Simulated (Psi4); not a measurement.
**C3H8O2 (dimethoxymethane) at B2PLYP/cc-pVDZ (density fitting for correlation)**

Aim: the energy change on altering one bond length of C3H8O2 (dimethoxymethane) at B2PLYP/cc-pVDZ (density fitting for correlation), from 2 runs. 

Program for the calculation: Psi4 1.11.

1 further run of the same task is left out (set aside as unsound or not needed).

### 1 The structure to begin with

C3H8O2 has 13 atoms, charge 0, and is taken as a singlet. SMILES: `COCOC`. Geometry: relaxed at PBE0-D4/def2-TZVP. This is one conformer, not always the lowest.

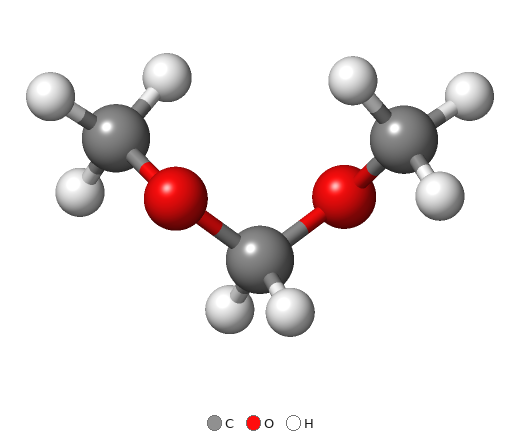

Viewed from a chosen angle; carbon grey, oxygen red, hydrogen white.

### 2 The energy at B2PLYP/cc-pVDZ (density fitting for correlation)

c3h8o2.inp reads:

```
memory 1600 MB

molecule geom {
  0 1
  C     -1.93583544    -1.49156083     2.55075232
  O      0.49548619    -0.48244708     2.15372086
  C      1.53332378    -1.16180362    -0.16516206
  O      0.29120680    -0.11772994    -2.23479011
  C      0.56011482     2.52599691    -2.39541684
  H     -2.53147712    -0.91727306     4.43632105
  H     -1.90389907    -3.56440142     2.45324245
  H     -3.29473750    -0.78688196     1.15972492
  H      1.43959336    -3.21518003    -0.44314078
  H      3.50770963    -0.53025715    -0.09316350
  H     -0.40477934     3.13184311    -4.11053227
  H      2.56114582     3.06211221    -2.51938287
  H     -0.27892358     3.48200936    -0.76439422
  units bohr
  symmetry c1
  no_reorient
  no_com
}

set basis cc-pVDZ
set puream true
set e_convergence 1e-09
set d_convergence 1e-08
set scf_type pk
set dft_radial_points 99
set dft_spherical_points 590
set num_frozen_docc 5

E, wfn = energy("b2plyp", return_wfn=True)
```

Launch:

```bash
$ psi4 c3h8o2.inp c3h8o2.out -n 1
```

c3h8o2.out:

```text
[...]
  Running in c1 symmetry.
[...]
  Nuclear repulsion =  199.378639071445519
[...]
  Multiplicity = 1
[...]
  Nalpha       = 21
  Nbeta        = 21
[...]
    Number of basis functions: 110
[...]
   @RKS iter   1:  -268.88486776657737   -5.76753e-01   4.79708e-03 ADIIS/DIIS
[...]
   @RKS iter  10:  -269.02486180341646   -3.80282e-11   8.12777e-09 DIIS
[...]
    Orbital Energies [Eh]
    ---------------------
    Doubly Occupied:
       1A    -19.734892     2A    -19.734874     3A    -10.713554
       4A    -10.664305     5A    -10.664293     6A     -1.217880
       7A     -1.152332     8A     -0.836524     9A     -0.790309
      10A     -0.703121    11A     -0.582089    12A     -0.578426
      13A     -0.574875    14A     -0.507807    15A     -0.497696
      16A     -0.479522    17A     -0.438096    18A     -0.423807
      19A     -0.367197    20A     -0.340680    21A     -0.337655
[...]
  @RKS Final Energy:  -269.02486180341646
   => Energetics <=
    Nuclear Repulsion Energy =            199.3786390714455194
    One-Electron Energy =                -761.5598660285301094
    Two-Electron Energy =                 310.6352987453443006
    DFT Exchange-Correlation Energy =     -17.4789335916761601
    Empirical Dispersion Energy =           0.0000000000000000
    VV10 Nonlocal Energy =                  0.0000000000000000
    Total Energy =                       -269.0248618034164565
[...]
 Multipole Moments:
 ------------------------------------------------------------------------------------
     Multipole            Electronic (a.u.)      Nuclear  (a.u.)        Total (a.u.)
 ------------------------------------------------------------------------------------
 L = 1.  Multiply by 2.5417464519 to convert [e a0] to [Debye]
 Dipole X            :         -6.4023701            6.3337951           -0.0685750
 Dipole Y            :          4.9555111           -4.9036503            0.0518608
 Dipole Z            :          0.5963635           -0.5888387            0.0075248
 Magnitude           :                                                    0.0863058
[...]
```

It took 24 s on 1 thread of AMD EPYC 9R45 (Zen 5), shared host; peak memory 0.6 GiB.

### 3 The distorted shape

c3h8o2.xyz reads:

```xyz
13
C3H8O2
C     -2.278119    -1.190327     1.304081
O     -0.991519    -0.656327     1.093981
C     -0.442319    -1.015827    -0.133119
O     -1.099619    -0.463327    -1.228319
C     -0.957319     0.935673    -1.313319
H     -2.593319    -0.886427     2.301881
H     -2.261219    -2.287227     1.252481
H     -2.997219    -0.817427     0.567981
H     -0.491919    -2.102427    -0.280219
H      1.856200    -0.280600    -0.049300
H     -1.467919     1.256273    -2.220919
H      0.101581     1.219373    -1.378919
H     -1.401319     1.441573    -0.450219
```

calc.py reads:

```python
import psi4

psi4.set_memory('1600 MB')
psi4.set_num_threads(1)
psi4.core.set_output_file('output.dat', False)

with open('c3h8o2.xyz') as f:
    atoms = ''.join(f.readlines()[2:])
m = psi4.geometry('0 1\n' + atoms + 'symmetry c1')

psi4.set_options({
    'basis': 'cc-pVDZ',
    'puream': True,
    'e_convergence': 1e-09,
    'd_convergence': 1e-08,
    'scf_type': 'pk',
    'dft_radial_points': 99,
    'dft_spherical_points': 590,
    'num_frozen_docc': 5,
})

e_tot, wfn = psi4.energy('B2PLYP', return_wfn=True)
print(f'total energy {e_tot:.8f} hartree = {e_tot * 27.211386:.5f} eV')
```

Launch:

```bash
$ python calc.py
```

output.dat:

```text
[...]
  Running in c1 symmetry.
[...]
  Nuclear repulsion =  195.453959079594654
[...]
  Multiplicity = 1
[...]
  Nalpha       = 21
  Nbeta        = 21
[...]
    Number of basis functions: 110
[...]
   @RKS iter   1:  -268.66076739790623   -6.74086e-01   5.06743e-03 DIIS/ADIIS
[...]
   @RKS iter  13:  -268.84726040221983   -6.82121e-12   5.68453e-09 DIIS
[...]
    Orbital Energies [Eh]
    ---------------------
    Doubly Occupied:
       1A    -19.787509     2A    -19.767907     3A    -10.789809
       4A    -10.688903     5A    -10.678812     6A     -1.250946
       7A     -1.185880     8A     -0.851820     9A     -0.811596
      10A     -0.707408    11A     -0.608520    12A     -0.602215
      13A     -0.565787    14A     -0.525553    15A     -0.518111
      16A     -0.494583    17A     -0.446873    18A     -0.428066
      19A     -0.374929    20A     -0.365812    21A     -0.268063
[...]
  @RKS Final Energy:  -268.84726040221983
   => Energetics <=
    Nuclear Repulsion Energy =            195.4539590795946538
    One-Electron Energy =                -752.6761280796489473
    Two-Electron Energy =                 305.7389720921945013
    DFT Exchange-Correlation Energy =     -17.3640634943601064
    Empirical Dispersion Energy =           0.0000000000000000
    VV10 Nonlocal Energy =                  0.0000000000000000
    Total Energy =                       -268.8472604022198311
[...]
 Multipole Moments:
 ------------------------------------------------------------------------------------
     Multipole            Electronic (a.u.)      Nuclear  (a.u.)        Total (a.u.)
 ------------------------------------------------------------------------------------
 L = 1.  Multiply by 2.5417464519 to convert [e a0] to [Debye]
 Dipole X            :         -1.0880004           -0.1051941           -1.1931945
 Dipole Y            :         -1.2901301            1.2095087           -0.0806214
 Dipole Z            :         -0.2005456            0.1646426           -0.0359029
 Magnitude           :                                                    1.1964539
[...]
```

On the terminal:

```text
total energy -269.12637747 hartree = -7323.30174 eV
```

Run time: 29 s. Hardware: 1 thread of AMD EPYC 9R45 (Zen 5), shared host; peak memory 0.59 GiB.

### 4 Outcome

Level: B2PLYP/cc-pVDZ (density fitting for correlation), 5 core orbitals frozen.

| quantity | value |
| --- | --- |
| first shape: total energy | -269.28656 Eh |
| first shape: HOMO energy (SCF part's orbitals) | -9.19 eV |
| first shape: LUMO energy (SCF part's orbitals) | 3.12 eV |
| first shape: HOMO–LUMO gap (SCF part's orbitals) | 12.30 eV |
| distorted shape: total energy | -269.12638 Eh |
| distorted shape: HOMO energy (SCF part's orbitals) | -7.29 eV |
| distorted shape: LUMO energy (SCF part's orbitals) | -1.35 eV |
| distorted shape: HOMO–LUMO gap (SCF part's orbitals) | 5.94 eV |
| energy change with the C3–H10 bond stretched from 1.098 to 2.415 Å | 4.359 eV |

**Reading.** With the C3–H10 bond stretched from 1.098 to 2.415 Å the energy rises by 4.36 eV (421 kJ/mol). The first shape isn't relaxed at this level, so the change isn't measured from a minimum. A restricted reference can't describe the breaking bond well at this length.
